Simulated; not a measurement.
# HoSi2: geometry relaxation

HoSi2 (Cmmm, 6 atoms in the cell), computed with DFT PBE, scalar-relativistic, plane waves, PAW.

The run did not end well. It belongs to a series of runs on one base structure; here: volume 19.034 Å³/atom. Figures and captions count atoms from 1; the log counts them from 0 in places.

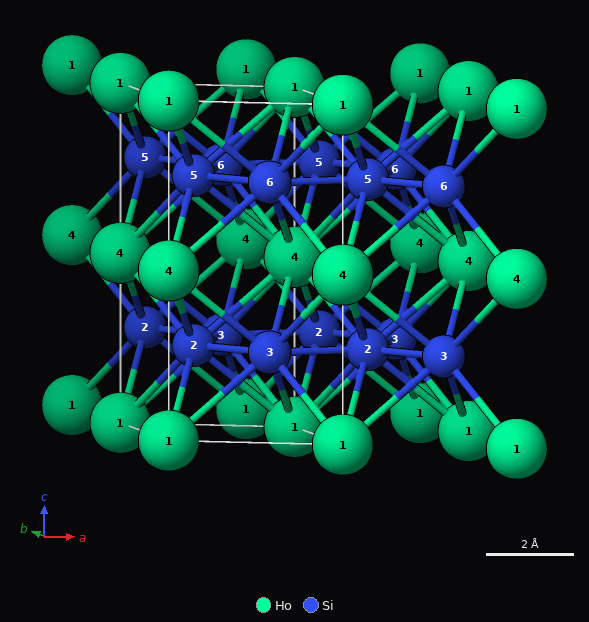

Figure 1. The input geometry (ball-and-stick view of the cell of the calculation, repeated 2 × 2 × 1, seen slightly off an axis; atoms are numbered from 1 in the order of the input).

Input
```yaml
crystal:
  lattice:
    - [4.1342009359, 0.1002261551, 0.0]
    - [-1.9803020715, 3.4299838022, 0.0]
    - [0.0, 0.0, 7.9424258406]
  atoms:
    - { symbol: Ho, position: [0.0, 0.0, 0.0], spin: 3.91 }
    - { symbol: Si, position: [0.3264762049, 0.6632381024, 0.2499476553] }
    - { symbol: Si, position: [0.6735237951, 0.3367618976, 0.2499476553] }
    - { symbol: Ho, position: [0.0, 0.0, 0.5], spin: -3.91 }
    - { symbol: Si, position: [0.3264762049, 0.6632381024, 0.7500523447] }
    - { symbol: Si, position: [0.6735237951, 0.3367618976, 0.7500523447] }
basis:
  ecutwfc: 420
  ecutrho_ratio: 4
kpoints:
  mp_grid: { grid: [10, 10, 4] }
hamiltonian:
  xc: pbe
scf:
  occupations: { method: gaussian, width: 0.05 }
  lower_state_search: light
output:
  forces: true
  stress: true
  eigenvalues: true
  populations: true
magnetization:
  spin_polarized: true
relax:
  f_tol: 0.02
  max_steps: 40
  cell: { stress_tol: 0.2, fix: [volume] }
```

Run on 2 threads of Arm Neoverse V1, 24 GiB of memory available, shared host.

Launch command:
```bash
dft run input.yaml --threads 2 --pin off --max-ram 2662MiB --backend cpu --events-out ev --progress --plain --runs-dir out
```

Output
```
Ho: projections on atomic orbitals take those of the free atom [Kr 4d10] 4f11 5s2 5p6 5d0 6s2, of charge +0.00 (hamiltonian.pseudopotentials.projection_atoms); the dataset's partial waves leave at most 4.5e-4 of an orbital's norm unspanned inside its sphere
Engine: dft, aarch64-unknown-linux-gnu
Pseudopotentials: kind: paw
Pseudopotential: Ho, paw, valence charge 21, recommended cutoff 420 eV (normal), Ho.paw
Pseudopotential: Si, paw, valence charge 4, recommended cutoff 420 eV (normal), Si.paw
Functional definition: PBE
  parameter kappa = 0.804
  parameter beta = 0.06672455060314922
  exchange = pbe_x(kappa = kappa, mu = beta*pi^2/3)
  correlation = pbe_c(beta = beta)
Crystal: 6 atoms, lattice volume = 114.202 Å³
Basis set: ecut = 420 eV, 2229 PW (Γ), exchange–correlation on 60×54×108 points (8 copies of the dense FFT grid, shifted against one another)
Bands: 40, of which v1, the nominal top of the filled ones, is band 29 counted from 1 (28 counted from 0)
Symmetry: 8 space group operations
Space group: Cmmm (ITA 65), of the structure as read, at distance tolerance 4.9e-5 Å
Magnetic group: BNS 65.481 (UNI 579), of the structure as read, at distance tolerance 4.9e-5 Å
k-points: 93 of 400
Non-local potential: Ho, projectors of the file, l = 0: 3, l = 1: 2, l = 2: 2, l = 3: 3
Non-local potential: Si, projectors of the file, l = 0: 2, l = 1: 2, l = 2: 2
PAW form: soft (Blöchl's): semilocal exchange-correlation on the pseudo side does not see the compensation charge
PAW one-centre angular grid: Ho, 590 points (default); XC on 64 Gauss nodes
PAW one-centre angular grid: Si, 110 points (default); XC on 64 Gauss nodes
Initial density: superposition of atomic densities (chi_scale 0.1, normalization cell, long waves kept (reshape's long-wave potential 0.00 eV rms))
Starting moments: Σ|m| = 7.82 μB on 2 of 6 sites
Starting magnetic order: compensated ferrimagnet; no operation exchanges its spin sublattices
Initial wavefunctions: pseudopotential atomic-orbital guess
Functional: x = pbe(κ = 0.804, μ = 0.2195149727645171), c = pbe(β = 0.06672455060314922)
SCF iter   1: F=—  HF=-25184.177848 eV  |F-HF|=—  |Δ(HF+E_count)|=         —  Δρ=2.71e-2 (↑2.71e-2 ↓2.71e-2)  dr2=2.12e0  dr2_m=1.11e-1  M=-0.000 μB ∫|m|=7.380 μB  β_m=0.30  ethr=3.10e-3  ⟨swp⟩=7.8  Hψ=36198  notcnv=0
Mixer restart at iter 1: flushing history
preconditioner: auto → Kerker (q_TF=auto, 2.437 Å⁻¹)  [metal: Δε(μ)=0.001 eV  Ē_g=9.287 eV  σ=0.050 eV  W_gap=0.01  n_scr=36 (ndim 8)  ℏωp=25.5 eV  f_vac=0.000  D(μ)=30.61/eV (n_scr^D=648)]
spin=Collinear: Kerker preconditioning applied to the charge; magnetization (m = ρ↑ − ρ↓) channel mixes plain (no charge-response kernel on spin).
SCF iter   2: F=—  HF=-25184.502621 eV  |F-HF|=—  |Δ(HF+E_count)|=   3.25e-1  Δρ=1.60e-2 (↑1.60e-2 ↓1.60e-2)  dr2=6.12e-1  dr2_m=7.23e-2  M=-0.000 μB ∫|m|=7.371 μB  β_m=0.53  ethr=3.10e-3  ⟨swp⟩=3.0  Hψ=14035  notcnv=0  defer=453
SCF iter   3: F=—  HF=-25184.892029 eV  |F-HF|=—  |Δ(HF+E_count)|=   3.89e-1  Δρ=1.18e-2 (↑1.18e-2 ↓1.18e-2)  dr2=4.46e-1  dr2_m=2.69e-2  M=-0.000 μB ∫|m|=7.457 μB  β_m=0.62  ethr=1.05e-3  ⟨swp⟩=3.0  Hψ=13568  notcnv=0  defer=572
SCF iter   4: F=—  HF=-25184.926605 eV  |F-HF|=—  |Δ(HF+E_count)|=   3.46e-2  Δρ=2.79e-3 (↑2.79e-3 ↓2.78e-3)  dr2=8.89e-3  dr2_m=3.92e-3  M=0.000 μB ∫|m|=7.505 μB  β_m=0.60  ethr=7.69e-4  ⟨swp⟩=3.1  Hψ=15655  notcnv=0  defer=572
SCF iter   5: F=—  HF=-25186.045026 eV  |F-HF|=—  |Δ(HF+E_count)|=         —  Δρ=1.49e-2 (↑1.49e-3 ↓1.49e-2)  dr2=3.47e-2  dr2_m=5.86e-2  M=0.035 μB ∫|m|=7.466 μB  β_m=1.00  ethr=1.53e-5  ⟨swp⟩=2.0  Hψ=15628  notcnv=0  defer=617
Mixer restart at iter 5: flushing history
SCF iter   6: F=—  HF=-25184.990413 eV  |F-HF|=—  |Δ(HF+E_count)|=    1.05e0  Δρ=2.48e-3 (↑1.46e-3 ↓2.48e-3)  dr2=9.58e-3  dr2_m=8.68e-4  M=0.042 μB ∫|m|=7.445 μB  β_m=0.60  ethr=8.62e-5  ⟨swp⟩=2.9  Hψ=15561  notcnv=0  defer=665
SCF iter   7: F=—  HF=-25184.993873 eV  |F-HF|=—  |Δ(HF+E_count)|=   3.46e-3  Δρ=9.92e-4 (↑9.92e-4 ↓5.80e-4)  dr2=1.16e-3  dr2_m=2.49e-4  M=0.045 μB ∫|m|=7.448 μB  β_m=0.52  ethr=1.65e-5  ⟨swp⟩=3.0  Hψ=16042  notcnv=0  defer=688
SCF iter   8: F=—  HF=-25184.990492 eV  |F-HF|=—  |Δ(HF+E_count)|=   3.38e-3  Δρ=1.12e-3 (↑6.32e-4 ↓1.12e-3)  dr2=1.61e-3  dr2_m=3.42e-4  M=0.043 μB ∫|m|=7.438 μB  β_m=0.62  ethr=2.00e-6  ⟨swp⟩=2.8  Hψ=15355  notcnv=0  defer=695
SCF iter   9: F=—  HF=-25184.991824 eV  |F-HF|=—  |Δ(HF+E_count)|=   1.33e-3  Δρ=6.02e-4 (↑4.18e-4 ↓6.02e-4)  dr2=5.42e-4  dr2_m=1.33e-4  M=0.040 μB ∫|m|=7.426 μB  β_m=0.86  ethr=2.00e-6  ⟨swp⟩=2.0  Hψ=13421  notcnv=0  defer=696
SCF iter  10: F=—  HF=-25184.992871 eV  |F-HF|=—  |Δ(HF+E_count)|=   1.05e-3  Δρ=3.60e-4 (↑2.02e-4 ↓3.60e-4)  dr2=2.60e-4  dr2_m=1.60e-5  M=0.035 μB ∫|m|=7.411 μB  β_m=0.77  ethr=9.34e-7  ⟨swp⟩=2.3  Hψ=13633  notcnv=0  defer=700
SCF iter  11: F=—  HF=-25184.992960 eV  |F-HF|=—  |Δ(HF+E_count)|=   8.92e-5  Δρ=1.66e-4 (↑1.66e-4 ↓1.29e-4)  dr2=6.16e-5  dr2_m=4.27e-6  M=0.035 μB ∫|m|=7.405 μB  β_m=0.77  ethr=4.48e-7  ⟨swp⟩=2.1  Hψ=14964  notcnv=0  defer=691
SCF iter  12: F=—  HF=-25184.993043 eV  |F-HF|=—  |Δ(HF+E_count)|=   8.29e-5  Δρ=6.92e-5 (↑4.87e-5 ↓6.92e-5)  dr2=6.55e-6  dr2_m=1.16e-6  M=0.034 μB ∫|m|=7.402 μB  β_m=0.89  ethr=1.06e-7  ⟨swp⟩=2.0  Hψ=13355  notcnv=0  defer=692
SCF iter  13: F=—  HF=-25185.996036 eV  |F-HF|=—  |Δ(HF+E_count)|=         —  Δρ=1.51e-2 (↑1.51e-2 ↓1.12e-3)  dr2=3.35e-2  dr2_m=6.06e-2  M=0.042 μB ∫|m|=7.394 μB  β_m=1.00  ethr=1.13e-8  ⟨swp⟩=2.1  Hψ=12968  notcnv=0  defer=692
Mixer restart at iter 13: flushing history
SCF iter  14: F=—  HF=-25184.981706 eV  |F-HF|=—  |Δ(HF+E_count)|=    1.01e0  Δρ=1.50e-3 (↑1.50e-3 ↓7.81e-4)  dr2=3.00e-3  dr2_m=3.82e-4  M=0.044 μB ∫|m|=7.384 μB  β_m=0.89  ethr=8.62e-5  ⟨swp⟩=2.8  Hψ=14963  notcnv=0  defer=711
SCF iter  15: F=—  HF=-25184.985307 eV  |F-HF|=—  |Δ(HF+E_count)|=   3.60e-3  Δρ=1.32e-3 (↑1.29e-3 ↓1.32e-3)  dr2=5.55e-3  dr2_m=2.03e-5  M=0.041 μB ∫|m|=7.391 μB  β_m=0.89  ethr=5.17e-6  ⟨swp⟩=3.0  Hψ=16045  notcnv=0  defer=708
SCF iter  16: F=—  HF=-25184.981352 eV  |F-HF|=—  |Δ(HF+E_count)|=   3.95e-3  Δρ=3.47e-4 (↑3.47e-4 ↓2.33e-4)  dr2=2.55e-4  dr2_m=2.16e-5  M=0.043 μB ∫|m|=7.383 μB  β_m=0.87  ethr=5.17e-6  ⟨swp⟩=2.7  Hψ=15962  notcnv=0  defer=717
SCF iter  17: F=—  HF=-25184.981451 eV  |F-HF|=—  |Δ(HF+E_count)|=         —  Δρ=1.77e-4 (↑1.22e-4 ↓1.77e-4)  dr2=4.32e-5  dr2_m=9.46e-6  M=0.041 μB ∫|m|=7.381 μB  ethr=4.40e-7  ⟨swp⟩=2.0  Hψ=13249  notcnv=0  defer=718
Mixer restart at iter 17: flushing history
SCF iter  18: F=—  HF=-25184.993094 eV  |F-HF|=—  |Δ(HF+E_count)|=         —  Δρ=3.20e-5 (↑8.60e-6 ↓3.20e-5)  dr2=7.91e-7  dr2_m=2.62e-7  M=0.032 μB ∫|m|=7.398 μB  β_m=0.87  ethr=1.13e-8  ⟨swp⟩=4.2  Hψ=16853  notcnv=0  defer=642
SCF iter  19: F=—  HF=-25184.993097 eV  |F-HF|=—  |Δ(HF+E_count)|=   2.62e-6  Δρ=2.10e-5 (↑1.29e-5 ↓2.10e-5)  dr2=4.47e-7  dr2_m=1.77e-7  M=0.032 μB ∫|m|=7.398 μB  β_m=0.94  ethr=1.36e-9  ⟨swp⟩=2.0  Hψ=14285  notcnv=0  defer=643
SCF iter  20: F=—  HF=-25185.963746 eV  |F-HF|=—  |Δ(HF+E_count)|=         —  Δρ=1.49e-2 (↑1.00e-3 ↓1.49e-2)  dr2=3.41e-2  dr2_m=5.92e-2  M=-0.008 μB ∫|m|=7.431 μB  β_m=1.00  ethr=7.71e-10  ⟨swp⟩=2.8  Hψ=13414  notcnv=0  defer=642
Mixer restart at iter 20: flushing history
SCF iter  21: F=—  HF=-25184.962998 eV  |F-HF|=—  |Δ(HF+E_count)|=    1.00e0  Δρ=1.63e-3 (↑1.50e-3 ↓1.63e-3)  dr2=6.54e-3  dr2_m=8.33e-5  M=-0.014 μB ∫|m|=7.432 μB  β_m=0.94  ethr=8.62e-5  ⟨swp⟩=3.0  Hψ=15191  notcnv=0  defer=707
Error: SIGTERM received: cancelled by the caller after 21 completed SCF iterations
```

What the run reported

- outcome: stopped at the time limit
- space group (tolerance 0.01 Å): Cmmm (65)
- wall time: 1.7 min (CPU time 3.3 min)
- peak memory: 1.1 GiB

What went wrong

The run was cut off by its time limit, so the output is incomplete.
